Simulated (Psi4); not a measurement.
# HI (hydrogen iodide): MP2/def2-SVP (density fitting, core potential, density fitting for correlation, sweep point 6)

What is the vertical ionisation energy of HI (hydrogen iodide) at MP2/def2-SVP (density fitting, core potential, density fitting for correlation, sweep point 6)? 

The calculation is run with Psi4 1.11.

4 further runs of the same task are left out: 4 set aside as unsound or not needed.

## Step 1: The system as given

HI has 2 atoms, charge 0, and is taken as a singlet. As SMILES, `I`. The coordinates come from a PBE0-D4/def2-TZVP relaxation.

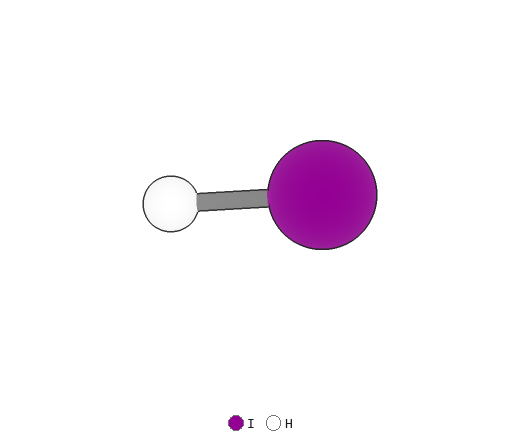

The structure, seen from a chosen angle (iodine purple, hydrogen white).

## Step 2: The energy at MP2/def2-SVP (density fitting, core potential, density fitting for correlation, sweep point 6)

Input file hi.py:

```python
import psi4

psi4.set_memory(1600000000)
psi4.set_num_threads(1)
psi4.core.set_output_file('run.log', False)

molecule = psi4.geometry("""
0 1
I     -0.683900     0.245800    -0.346200
H      0.683900    -0.245800     0.346200
symmetry c1
""")

options = {'basis': 'def2-SVP', 'puream': True, 'scf_type': 'df', 'num_frozen_docc': 4, 'd_convergence': 1e-08, 'e_convergence': 1e-08}
psi4.set_options(options)

E, wfn = psi4.energy('mp2', return_wfn=True)
print(f'mp2 energy: {E:.10f} Eh')
for k, v in sorted(psi4.core.scalar_variables().items()):
    print(f'{k:45s} {v:18.10f}')
```

Command:

```bash
python hi.py
```

run.log:

```text
[...]
    !!!  WARNING: ECP capability is in beta. Please check occupations closely.  !!!
[...]
  Running in c1 symmetry.
[...]
  Nuclear repulsion =    8.217251164594737
[...]
  Multiplicity = 1
[...]
  Nalpha       = 13
  Nbeta        = 13
[...]
    Number of basis functions: 31
[...]
   @DF-RHF iter   1:  -297.17322262226560   -3.62314e+00   1.00187e-02 ADIIS/DIIS
[...]
   @DF-RHF iter  10:  -297.23151213665466   -6.82121e-13   1.47071e-09 DIIS
[...]
    Orbital Energies [Eh]
    ---------------------
    Doubly Occupied:
       1A     -7.747234     2A     -5.603902     3A     -5.591434
       4A     -5.591434     5A     -2.300052     6A     -2.293613
       7A     -2.293613     8A     -2.281005     9A     -2.281005
      10A     -0.914969    11A     -0.531024    12A     -0.384218
      13A     -0.384218
[...]
  @DF-RHF Final Energy:  -297.23151213665466
   => Energetics <=
    Nuclear Repulsion Energy =              8.2172511645947370
    One-Electron Energy =                -534.5020903852305310
    Two-Electron Energy =                 229.0533270839811451
    Total Energy =                       -297.2315121366547146
[...]
 Multipole Moments:
 ------------------------------------------------------------------------------------
     Multipole            Electronic (a.u.)      Nuclear  (a.u.)        Total (a.u.)
 ------------------------------------------------------------------------------------
 L = 1.  Multiply by 2.5417464519 to convert [e a0] to [Debye]
 Dipole X            :          0.0000000           -0.0000000            0.0000000
 Dipole Y            :         -0.0000000           -0.0000000           -0.0000000
 Dipole Z            :         -2.1560932            2.4191337            0.2630406
 Magnitude           :                                                    0.2630406
[...]
```

The script printed:

```text
mp2 energy: -297.3600453436 Eh
CURRENT CORRELATION ENERGY                         -0.1285332069
CURRENT ENERGY                                   -297.3600453436
CURRENT REFERENCE ENERGY                         -297.2315121367
CUSTOM SCS-MP2 CORRELATION ENERGY                  -0.1238580007
CUSTOM SCS-MP2 TOTAL ENERGY                      -297.3553701374
DD SOLVATION ENERGY                                 0.0000000000
HF KINETIC ENERGY                                 114.2358255188
HF POTENTIAL ENERGY                              -411.4673376554
HF TOTAL ENERGY                                  -297.2315121367
HF VIRIAL RATIO                                     3.6019115351
MP2 CORRELATION ENERGY                             -0.1285332069
MP2 DOUBLES ENERGY                                 -0.1285332069
MP2 OPPOSITE-SPIN CORRELATION ENERGY               -0.0934772290
MP2 SAME-SPIN CORRELATION ENERGY                   -0.0350559779
MP2 SINGLES ENERGY                                 -0.0000000000
MP2 TOTAL ENERGY                                 -297.3600453436
NUCLEAR REPULSION ENERGY                            8.2172511646
ONE-ELECTRON ENERGY                              -534.5020903852
PCM POLARIZATION ENERGY                             0.0000000000
PE ENERGY                                           0.0000000000
SCF ITERATION ENERGY                             -297.2315121367
SCF ITERATIONS                                     10.0000000000
SCF TOTAL ENERGY                                 -297.2315121367
SCS-MP2 CORRELATION ENERGY                         -0.1238580007
SCS-MP2 TOTAL ENERGY                             -297.3553701374
TWO-ELECTRON ENERGY                               229.0533270840
```

Run time: 1.7 s. Hardware: 1 thread of Intel Xeon 6975P-C (Granite Rapids), shared host; peak memory 0.19 GiB.

## Step 3: The doublet cation

Input file calc.py:

```python
import psi4

psi4.set_memory(1600000000)
psi4.set_num_threads(1)
psi4.core.set_output_file('output.dat', False)

molecule = psi4.geometry("""
1 2
I     -0.683900     0.245800    -0.346200
H      0.683900    -0.245800     0.346200
symmetry c1
""")

options = {'basis': 'def2-SVP', 'reference': 'uhf', 'puream': True, 'scf_type': 'df', 'num_frozen_docc': 4, 'd_convergence': 1e-08, 'e_convergence': 1e-08, 'maxiter': 150}
psi4.set_options(options)

E, wfn = psi4.energy("mp2", molecule=molecule, return_wfn=True)
print(f'total energy {E:.8f} hartree = {E * 27.211386:.5f} eV')
```

Command:

```bash
python calc.py
```

output.dat:

```text
[...]
    !!!  WARNING: ECP capability is in beta. Please check occupations closely.  !!!
[...]
  Running in c1 symmetry.
[...]
  Nuclear repulsion =    8.217251164594737
[...]
  Multiplicity = 2
[...]
  Nalpha       = 13
  Nbeta        = 12
[...]
    Number of basis functions: 31
[...]
   @DF-UHF iter   1:  -296.85989183695500   -3.30981e+00   5.44941e-03 ADIIS/DIIS
[...]
   @DF-UHF iter  11:  -296.87606521106375   -6.76437e-12   9.53936e-09 DIIS
[...]
   @S^2 Observed:                7.582259898E-01
[...]
    Orbital Energies [Eh]
    ---------------------
    Alpha Occupied:
       1A     -8.094112     2A     -5.955593     3A     -5.941430
       4A     -5.928482     5A     -2.648637     6A     -2.646306
       7A     -2.633310     8A     -2.624690     9A     -2.623164
      10A     -1.263027    11A     -0.828056    12A     -0.751762
      13A     -0.692127
    Alpha Virtual:
      14A     -0.159965    15A      0.126855    16A      0.213787
      17A      0.242103    18A      0.257037    19A      0.272251
      20A      0.274247    21A      0.279495    22A      0.292141
      23A      0.401194    24A      0.657988    25A      1.425711
[...]
  @DF-UHF Final Energy:  -296.87606521106375
   => Energetics <=
    Nuclear Repulsion Energy =              8.2172511645947370
    One-Electron Energy =                -525.8741712867386013
    Two-Electron Energy =                 220.7808549110802119
    Total Energy =                       -296.8760652110636897
  UHF NO Occupations:
  HONO-2 :   11  A 1.9993180
  HONO-1 :   12  A 1.9966735
[...]
 Multipole Moments:
 ------------------------------------------------------------------------------------
     Multipole            Electronic (a.u.)      Nuclear  (a.u.)        Total (a.u.)
 ------------------------------------------------------------------------------------
 L = 1.  Multiply by 2.5417464519 to convert [e a0] to [Debye]
 Dipole X            :         -0.0000001           -0.0000000           -0.0000001
 Dipole Y            :         -0.0000000           -0.0000000           -0.0000000
 Dipole Z            :         -1.9138677            2.4191337            0.5052660
 Magnitude           :                                                    0.5052660
[...]
```

Standard output:

```text
total energy -296.98149326 hartree = -8081.27805 eV
```

It took 1.4 s on 1 thread of Intel Xeon 6975P-C (Granite Rapids), shared host; peak memory 0.19 GiB.

## Step 4: Outcome

At MP2/def2-SVP (density fitting, core potential, density fitting for correlation, sweep point 6), 4 core orbitals frozen:

```
                                                                  quantity          value
                                                  singlet HI: total energy  -297.36005 Eh
                           singlet HI: HOMO energy (Hartree–Fock orbitals)      -10.46 eV
                           singlet HI: LUMO energy (Hartree–Fock orbitals)        2.69 eV
                         singlet HI: HOMO–LUMO gap (Hartree–Fock orbitals)       13.15 eV
                   singlet HI: correlation energy (4 core orbitals frozen)     -128.5 mEh
                                              doublet cation: total energy  -296.98149 Eh
doublet cation: HOMO energy (Hartree–Fock orbitals) (highest over α and β)      -18.22 eV
 doublet cation: LUMO energy (Hartree–Fock orbitals) (lowest over α and β)       -8.95 eV
               doublet cation: correlation energy (4 core orbitals frozen)     -105.4 mEh
                         doublet cation: ⟨S²⟩ of the reference determinant          0.758
                        vertical ionisation energy (to the doublet cation)      10.301 eV
```

**Reading.** Removing an electron at fixed nuclei costs 10.30 eV (238 kcal/mol).
